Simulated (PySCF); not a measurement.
# Pt⁺: excitation energies in def2-QZVPPD with ECP60, part 2 of 3

Wanted: the excitation energy of platinum, up a ladder of methods.

PySCF 2.14.0; def2-QZVPPD with ECP60, a scalar-relativistic core potential. The scripts are equivalent inputs of a driver's runs. Earlier steps stand in the parts before.

**4. Pt⁺ [Xe] 4f14 5d8 6s1, s spin flipped**

UHF:

Contents of input.py:

```python
from pyscf import gto, scf, dft, mp, cc
import basis_set_exchange as bse
txt = bse.get_basis("def2-QZVPPD", elements=["Pt"], fmt="nwchem", header=False)
cut = txt.index("\nECP")
mol = gto.M(atom="Pt 0 0 0", charge=1, spin=1, symmetry="D2h",
            basis=gto.basis.parse(txt[:cut]),
            ecp={"Pt": gto.basis.parse_ecp(txt[cut:])})
mf = scf.UHF(mol)
mf.irrep_nelec = {'Ag': (3, 2), 'B1g': (1, 1), 'B2g': (1, 1), 'B3g': (1, 1), 'B1u': (1, 1), 'B2u': (1, 1), 'B3u': (1, 1)}
mf.kernel()
```

The log of the run:

```text
damping factor = 0
level_shift factor = 0
DIIS = <class 'pyscf.scf.diis.CDIIS'>
diis_start_cycle = 1
diis_space = 10
diis_damp = 0
SCF conv_tol = 1e-09
SCF conv_tol_grad = None
number electrons alpha = 9  beta = 8
cycle= 1 E= -118.077176432322  delta_E= -0.00725  |g|= 0.0326  |ddm|= 0.0271
cycle= 2 E= -118.077430047851  delta_E= -0.000254  |g|= 0.00677  |ddm|= 0.0057
cycle= 3 E= -118.077443805721  delta_E= -1.38e-05  |g|= 0.000823  |ddm|= 0.00274
cycle= 4 E= -118.077444235982  delta_E= -4.3e-07  |g|= 0.00033  |ddm|= 0.000637
cycle= 5 E= -118.077444318703  delta_E= -8.27e-08  |g|= 4.1e-05  |ddm|= 0.000416
cycle= 6 E= -118.077444320086  delta_E= -1.38e-09  |g|= 4.88e-06  |ddm|= 6.18e-05
cycle= 7 E= -118.077444320107  delta_E= -2.15e-11  |g|= 3.11e-07  |ddm|= 6.49e-06
converged SCF energy = -118.077444320107  <S^2> = 1.7565871  2S+1 = 2.8330811
```

It used 1.3 s of CPU time after the integrals (shared host).

Orbital energies by shell (radii are means over both spins):

```tsv
shell	electrons	mean orbital energy (eV)	spread (eV)	rms radius (bohr)
5s α	1	-133.73	0	1.03
5s β	1	-130.79	0	1.03
5p α	3	-82.410	0	1.20
5p β	3	-78.141	0	1.20
5d α	5	-23.126	1.139	1.71
5d β	3	-21.744	0	1.71
6s β	1	-15.924	0	2.99
```

⟨S²⟩ = 1.757, ⟨L²⟩ = 12.04.

Energies and moments cover only the electrons outside the core potential. Spin-orbit coupling, absent here, splits the open shell strongly. With the s spin flipped the determinant is a mixture of two multiplicities, not a spectroscopic state.

LDA:

Changes to input.py:

```diff
@@ -7,3 +7,3 @@
             ecp={"Pt": gto.basis.parse_ecp(txt[cut:])})
-mf = scf.UHF(mol)
+mf = dft.UKS(mol, xc="LDA,VWN")
 mf.irrep_nelec = {'Ag': (3, 2), 'B1g': (1, 1), 'B2g': (1, 1), 'B3g': (1, 1), 'B1u': (1, 1), 'B2u': (1, 1), 'B3u': (1, 1)}
```

The log of the run:

```text
damping factor = 0
level_shift factor = 0
DIIS = <class 'pyscf.scf.diis.CDIIS'>
diis_start_cycle = 1
diis_space = 10
diis_damp = 0
SCF conv_tol = 1e-09
SCF conv_tol_grad = None
number electrons alpha = 9  beta = 8
XC functionals = LDA,VWN
    P. A. M. Dirac.,  Math. Proc. Cambridge Philos. Soc. 26, 376 (1930)
    F. Bloch.,  Z. Phys. 57, 545 (1929)
    S. H. Vosko, L. Wilk, and M. Nusair.,  Can. J. Phys. 58, 1200 (1980)
cycle= 1 E= -118.656190115143  delta_E= -0.013  |g|= 0.0873  |ddm|= 0.428
cycle= 2 E= -118.655995862892  delta_E= 0.000194  |g|= 0.093  |ddm|= 0.159
cycle= 3 E= -118.658754052275  delta_E= -0.00276  |g|= 0.00121  |ddm|= 0.0732
cycle= 4 E= -118.658754734295  delta_E= -6.82e-07  |g|= 0.000162  |ddm|= 0.00142
cycle= 5 E= -118.658754744376  delta_E= -1.01e-08  |g|= 3.5e-06  |ddm|= 0.000209
cycle= 6 E= -118.65875474438  delta_E= -3.95e-12  |g|= 5.75e-08  |ddm|= 3.15e-06
converged SCF energy = -118.65875474438  <S^2> = 1.7517711  2S+1 = 2.8296792
```

CPU time 1 s on a shared host, the integrals not counted.

PBE:

Changes to input.py:

```diff
@@ -7,3 +7,3 @@
             ecp={"Pt": gto.basis.parse_ecp(txt[cut:])})
-mf = dft.UKS(mol, xc="LDA,VWN")
+mf = dft.UKS(mol, xc="PBE")
 mf.irrep_nelec = {'Ag': (3, 2), 'B1g': (1, 1), 'B2g': (1, 1), 'B3g': (1, 1), 'B1u': (1, 1), 'B2u': (1, 1), 'B3u': (1, 1)}
```

The log of the run:

```text
damping factor = 0
level_shift factor = 0
DIIS = <class 'pyscf.scf.diis.CDIIS'>
diis_start_cycle = 1
diis_space = 10
diis_damp = 0
SCF conv_tol = 1e-09
SCF conv_tol_grad = None
number electrons alpha = 9  beta = 8
XC functionals = PBE
    J. P. Perdew, K. Burke, and M. Ernzerhof.,  Phys. Rev. Lett. 77, 3865 (1996)
    J. P. Perdew, K. Burke, and M. Ernzerhof.,  Phys. Rev. Lett. 78, 1396 (1997)
    J. P. Perdew, K. Burke, and M. Ernzerhof.,  Phys. Rev. Lett. 77, 3865 (1996)
    J. P. Perdew, K. Burke, and M. Ernzerhof.,  Phys. Rev. Lett. 78, 1396 (1997)
cycle= 1 E= -118.904652981042  delta_E= -0.0126  |g|= 0.033  |ddm|= 0.434
cycle= 2 E= -118.904648516928  delta_E= 4.46e-06  |g|= 0.0359  |ddm|= 0.0742
cycle= 3 E= -118.905067667366  delta_E= -0.000419  |g|= 0.000871  |ddm|= 0.0284
cycle= 4 E= -118.905068024223  delta_E= -3.57e-07  |g|= 0.000159  |ddm|= 0.00112
cycle= 5 E= -118.905068034448  delta_E= -1.02e-08  |g|= 4.34e-06  |ddm|= 0.000199
cycle= 6 E= -118.905068034455  delta_E= -7.09e-12  |g|= 1.03e-07  |ddm|= 5.34e-06
converged SCF energy = -118.905068034455  <S^2> = 1.7521283  2S+1 = 2.8299317
```

It used 1.4 s of CPU time after the integrals (shared host).

PBE0:

Changes to input.py:

```diff
@@ -7,3 +7,3 @@
             ecp={"Pt": gto.basis.parse_ecp(txt[cut:])})
-mf = dft.UKS(mol, xc="PBE")
+mf = dft.UKS(mol, xc="PBE0")
 mf.irrep_nelec = {'Ag': (3, 2), 'B1g': (1, 1), 'B2g': (1, 1), 'B3g': (1, 1), 'B1u': (1, 1), 'B2u': (1, 1), 'B3u': (1, 1)}
```

The log of the run:

```text
damping factor = 0
level_shift factor = 0
DIIS = <class 'pyscf.scf.diis.CDIIS'>
diis_start_cycle = 1
diis_space = 10
diis_damp = 0
SCF conv_tol = 1e-09
SCF conv_tol_grad = None
number electrons alpha = 9  beta = 8
XC functionals = PBE0
    C. Adamo and V. Barone.,  J. Chem. Phys. 110, 6158 (1999)
    M. Ernzerhof and G. E. Scuseria.,  J. Chem. Phys. 110, 5029 (1999)
cycle= 1 E= -118.867414926184  delta_E= -0.00841  |g|= 0.0172  |ddm|= 0.327
cycle= 2 E= -118.867517670099  delta_E= -0.000103  |g|= 0.00979  |ddm|= 0.0605
cycle= 3 E= -118.867547263487  delta_E= -2.96e-05  |g|= 0.00217  |ddm|= 0.00709
cycle= 4 E= -118.867548850489  delta_E= -1.59e-06  |g|= 6.54e-05  |ddm|= 0.00397
cycle= 5 E= -118.867548854163  delta_E= -3.67e-09  |g|= 9.84e-06  |ddm|= 0.000114
cycle= 6 E= -118.867548854207  delta_E= -4.39e-11  |g|= 6.85e-07  |ddm|= 1.62e-05
converged SCF energy = -118.867548854207  <S^2> = 1.7528031  2S+1 = 2.8304085
```

CPU time 1.9 s on a shared host, the integrals not counted.

r2SCAN:

Changes to input.py:

```diff
@@ -7,3 +7,3 @@
             ecp={"Pt": gto.basis.parse_ecp(txt[cut:])})
-mf = dft.UKS(mol, xc="PBE0")
+mf = dft.UKS(mol, xc="R2SCAN")
 mf.irrep_nelec = {'Ag': (3, 2), 'B1g': (1, 1), 'B2g': (1, 1), 'B3g': (1, 1), 'B1u': (1, 1), 'B2u': (1, 1), 'B3u': (1, 1)}
```

The log of the run:

```text
damping factor = 0
level_shift factor = 0
DIIS = <class 'pyscf.scf.diis.CDIIS'>
diis_start_cycle = 1
diis_space = 10
diis_damp = 0
SCF conv_tol = 1e-09
SCF conv_tol_grad = None
number electrons alpha = 9  beta = 8
XC functionals = R2SCAN
    J. W. Furness, A. D. Kaplan, J. Ning, J. P. Perdew, and J. Sun.,  J. Phys. Chem. Lett. 11, 8208-8215 (2020)
    J. W. Furness, A. D. Kaplan, J. Ning, J. P. Perdew, and J. Sun.,  J. Phys. Chem. Lett. 11, 9248-9248 (2020)
    J. W. Furness, A. D. Kaplan, J. Ning, J. P. Perdew, and J. Sun.,  J. Phys. Chem. Lett. 11, 8208-8215 (2020)
    J. W. Furness, A. D. Kaplan, J. Ning, J. P. Perdew, and J. Sun.,  J. Phys. Chem. Lett. 11, 9248-9248 (2020)
cycle= 1 E= -118.922343904065  delta_E= -0.0104  |g|= 0.0138  |ddm|= 0.363
cycle= 2 E= -118.922448155823  delta_E= -0.000104  |g|= 0.00913  |ddm|= 0.0631
cycle= 3 E= -118.922474796679  delta_E= -2.66e-05  |g|= 0.00227  |ddm|= 0.00735
cycle= 4 E= -118.922476668891  delta_E= -1.87e-06  |g|= 0.00016  |ddm|= 0.00545
cycle= 5 E= -118.922476679548  delta_E= -1.07e-08  |g|= 1.73e-05  |ddm|= 0.000448
cycle= 6 E= -118.922476679669  delta_E= -1.21e-10  |g|= 5.37e-07  |ddm|= 2.78e-05
converged SCF energy = -118.922476679669  <S^2> = 1.7559582  2S+1 = 2.8326371
```

CPU time 3.7 s on a shared host, the integrals not counted.

PBEsol:

Changes to input.py:

```diff
@@ -7,3 +7,3 @@
             ecp={"Pt": gto.basis.parse_ecp(txt[cut:])})
-mf = dft.UKS(mol, xc="R2SCAN")
+mf = dft.UKS(mol, xc="PBEsol")
 mf.irrep_nelec = {'Ag': (3, 2), 'B1g': (1, 1), 'B2g': (1, 1), 'B3g': (1, 1), 'B1u': (1, 1), 'B2u': (1, 1), 'B3u': (1, 1)}
```

The log of the run:

```text
damping factor = 0
level_shift factor = 0
DIIS = <class 'pyscf.scf.diis.CDIIS'>
diis_start_cycle = 1
diis_space = 10
diis_damp = 0
SCF conv_tol = 1e-09
SCF conv_tol_grad = None
number electrons alpha = 9  beta = 8
XC functionals = PBEsol
    J. P. Perdew, A. Ruzsinszky, G. I. Csonka, O. A. Vydrov, G. E. Scuseria, L. A. Constantin, X. Zhou, and K. Burke.,  Phys. Rev. Lett. 100, 136406 (2008)
    J. P. Perdew, A. Ruzsinszky, G. I. Csonka, O. A. Vydrov, G. E. Scuseria, L. A. Constantin, X. Zhou, and K. Burke.,  Phys. Rev. Lett. 100, 136406 (2008)
cycle= 1 E= -118.738521457666  delta_E= -0.0128  |g|= 0.0569  |ddm|= 0.439
cycle= 2 E= -118.738490794558  delta_E= 3.07e-05  |g|= 0.0599  |ddm|= 0.115
cycle= 3 E= -118.739634413415  delta_E= -0.00114  |g|= 0.000841  |ddm|= 0.0464
cycle= 4 E= -118.73963475384  delta_E= -3.4e-07  |g|= 0.000171  |ddm|= 0.000848
cycle= 5 E= -118.739634765264  delta_E= -1.14e-08  |g|= 4.09e-06  |ddm|= 0.000226
cycle= 6 E= -118.739634765271  delta_E= -6.98e-12  |g|= 1.11e-07  |ddm|= 6.32e-06
converged SCF energy = -118.739634765271  <S^2> = 1.7523393  2S+1 = 2.8300808
```

CPU time 1.4 s on a shared host, the integrals not counted.

TPSSh:

Changes to input.py:

```diff
@@ -7,3 +7,3 @@
             ecp={"Pt": gto.basis.parse_ecp(txt[cut:])})
-mf = dft.UKS(mol, xc="PBEsol")
+mf = dft.UKS(mol, xc="TPSSH")
 mf.irrep_nelec = {'Ag': (3, 2), 'B1g': (1, 1), 'B2g': (1, 1), 'B3g': (1, 1), 'B1u': (1, 1), 'B2u': (1, 1), 'B3u': (1, 1)}
```

The log of the run:

```text
damping factor = 0
level_shift factor = 0
DIIS = <class 'pyscf.scf.diis.CDIIS'>
diis_start_cycle = 1
diis_space = 10
diis_damp = 0
SCF conv_tol = 1e-09
SCF conv_tol_grad = None
number electrons alpha = 9  beta = 8
XC functionals = TPSSH
    V. N. Staroverov, G. E. Scuseria, J. Tao, and J. P. Perdew.,  J. Chem. Phys. 119, 12129 (2003)
cycle= 1 E= -118.841654681957  delta_E= -0.0102  |g|= 0.0238  |ddm|= 0.382
cycle= 2 E= -118.841733601809  delta_E= -7.89e-05  |g|= 0.0199  |ddm|= 0.072
cycle= 3 E= -118.841857762264  delta_E= -0.000124  |g|= 0.00119  |ddm|= 0.0151
cycle= 4 E= -118.841858213465  delta_E= -4.51e-07  |g|= 0.000108  |ddm|= 0.00251
cycle= 5 E= -118.841858218254  delta_E= -4.79e-09  |g|= 1.27e-05  |ddm|= 0.000113
cycle= 6 E= -118.841858218317  delta_E= -6.29e-11  |g|= 3.91e-07  |ddm|= 1.5e-05
converged SCF energy = -118.841858218317  <S^2> = 1.7528639  2S+1 = 2.8304515
```

CPU time 4.3 s on a shared host, the integrals not counted.

PW91:

Changes to input.py:

```diff
@@ -7,3 +7,3 @@
             ecp={"Pt": gto.basis.parse_ecp(txt[cut:])})
-mf = dft.UKS(mol, xc="TPSSH")
+mf = dft.UKS(mol, xc="PW91,PW91")
 mf.irrep_nelec = {'Ag': (3, 2), 'B1g': (1, 1), 'B2g': (1, 1), 'B3g': (1, 1), 'B1u': (1, 1), 'B2u': (1, 1), 'B3u': (1, 1)}
```

The log of the run:

```text
damping factor = 0
level_shift factor = 0
DIIS = <class 'pyscf.scf.diis.CDIIS'>
diis_start_cycle = 1
diis_space = 10
diis_damp = 0
SCF conv_tol = 1e-09
SCF conv_tol_grad = None
number electrons alpha = 9  beta = 8
XC functionals = PW91,PW91
    J. P. Perdew. In P. Ziesche and H. Eschrig, editors, Proceedings of the 75. WE-Heraeus-Seminar and 21st Annual International Symposium on Electronic Structure of Solids, 11. Berlin, 1991. Akademie Verlag.
    J. P. Perdew, J. A. Chevary, S. H. Vosko, K. A. Jackson, M. R. Pederson, D. J. Singh, and C. Fiolhais.,  Phys. Rev. B 46, 6671 (1992)
    J. P. Perdew, J. A. Chevary, S. H. Vosko, K. A. Jackson, M. R. Pederson, D. J. Singh, and C. Fiolhais.,  Phys. Rev. B 48, 4978 (1993)
    J. P. Perdew. In P. Ziesche and H. Eschrig, editors, Proceedings of the 75. WE-Heraeus-Seminar and 21st Annual International Symposium on Electronic Structure of Solids, 11. Berlin, 1991. Akademie Verlag.
    J. P. Perdew, J. A. Chevary, S. H. Vosko, K. A. Jackson, M. R. Pederson, D. J. Singh, and C. Fiolhais.,  Phys. Rev. B 46, 6671 (1992)
    J. P. Perdew, J. A. Chevary, S. H. Vosko, K. A. Jackson, M. R. Pederson, D. J. Singh, and C. Fiolhais.,  Phys. Rev. B 48, 4978 (1993)
cycle= 1 E= -118.957793902659  delta_E= -0.0129  |g|= 0.0307  |ddm|= 0.458
cycle= 2 E= -118.957790724726  delta_E= 3.18e-06  |g|= 0.0337  |ddm|= 0.0734
cycle= 3 E= -118.958160445281  delta_E= -0.00037  |g|= 0.000909  |ddm|= 0.0262
cycle= 4 E= -118.958160838337  delta_E= -3.93e-07  |g|= 0.000171  |ddm|= 0.00119
cycle= 5 E= -118.958160850376  delta_E= -1.2e-08  |g|= 4.69e-06  |ddm|= 0.000234
cycle= 6 E= -118.958160850385  delta_E= -8.97e-12  |g|= 1.42e-07  |ddm|= 6.85e-06
converged SCF energy = -118.958160850385  <S^2> = 1.7520733  2S+1 = 2.8298928
```

CPU time 1.4 s on a shared host, the integrals not counted.

B3LYP:

Changes to input.py:

```diff
@@ -7,3 +7,3 @@
             ecp={"Pt": gto.basis.parse_ecp(txt[cut:])})
-mf = dft.UKS(mol, xc="PW91,PW91")
+mf = dft.UKS(mol, xc="B3LYP")
 mf.irrep_nelec = {'Ag': (3, 2), 'B1g': (1, 1), 'B2g': (1, 1), 'B3g': (1, 1), 'B1u': (1, 1), 'B2u': (1, 1), 'B3u': (1, 1)}
```

The log of the run:

```text
damping factor = 0
level_shift factor = 0
DIIS = <class 'pyscf.scf.diis.CDIIS'>
diis_start_cycle = 1
diis_space = 10
diis_damp = 0
SCF conv_tol = 1e-09
SCF conv_tol_grad = None
number electrons alpha = 9  beta = 8
XC functionals = B3LYP
    P. J. Stephens, F. J. Devlin, C. F. Chabalowski, and M. J. Frisch.,  J. Phys. Chem. 98, 11623 (1994)
cycle= 1 E= -118.920948903936  delta_E= -0.0099  |g|= 0.0215  |ddm|= 0.325
cycle= 2 E= -118.921047735905  delta_E= -9.88e-05  |g|= 0.0174  |ddm|= 0.0691
cycle= 3 E= -118.921143709166  delta_E= -9.6e-05  |g|= 0.00107  |ddm|= 0.013
cycle= 4 E= -118.921144189548  delta_E= -4.8e-07  |g|= 0.000142  |ddm|= 0.00244
cycle= 5 E= -118.921144197937  delta_E= -8.39e-09  |g|= 1.32e-05  |ddm|= 0.000179
cycle= 6 E= -118.921144198015  delta_E= -7.79e-11  |g|= 4.33e-07  |ddm|= 2.02e-05
converged SCF energy = -118.921144198015  <S^2> = 1.7522132  2S+1 = 2.8299916
```

It used 1.9 s of CPU time after the integrals (shared host).

**5. Pt⁺ [Xe] 4f14 5d8 6s1, s spin flipped, continued**

MP2 (valence):

input.py: that of step 4 with these lines changed.

```diff
@@ -7,4 +7,5 @@
             ecp={"Pt": gto.basis.parse_ecp(txt[cut:])})
-mf = dft.UKS(mol, xc="B3LYP")
+mf = scf.UHF(mol)
 mf.irrep_nelec = {'Ag': (3, 2), 'B1g': (1, 1), 'B2g': (1, 1), 'B3g': (1, 1), 'B1u': (1, 1), 'B2u': (1, 1), 'B3u': (1, 1)}
 mf.kernel()
+mp.UMP2(mf, frozen=4).kernel()
```

This step left no log, only its results.

It used 0.42 s of CPU time after the integrals (shared host).

With 9 electrons correlated, the MP2 correlation energy is -0.25373 hartree (-0.08541 same spin, -0.16832 opposite spin); the SCS form gives -0.23045. Largest pairs of shells: 5d-5d -0.2038, 5d-6s -0.0500, 6s-6s 0.0000.

MP2 (valence and next inner shell):

Changes to input.py:

```diff
@@ -10,2 +10,2 @@
 mf.kernel()
-mp.UMP2(mf, frozen=4).kernel()
+mp.UMP2(mf, frozen=0).kernel()
```

No log was kept for this step.

It used 0.62 s of CPU time after the integrals (shared host).

With 17 electrons correlated, the MP2 correlation energy is -0.52773 hartree (-0.16248 same spin, -0.36526 opposite spin); the SCS form gives -0.49247. Largest pairs of shells: 5d-5d -0.2038, 5p-5d -0.1603, 5p-5p -0.0521, 5d-6s -0.0500, 5s-5p -0.0248.

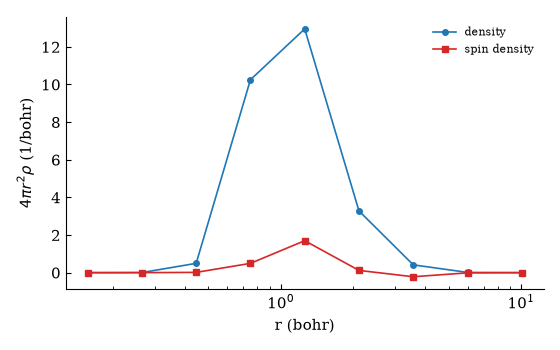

Radial density 4πr²ρ of Pt⁺ at UHF, the electrons outside the core potential, at 9 stored radii joined by straight lines.

(Part 2 of 3 ends here.)
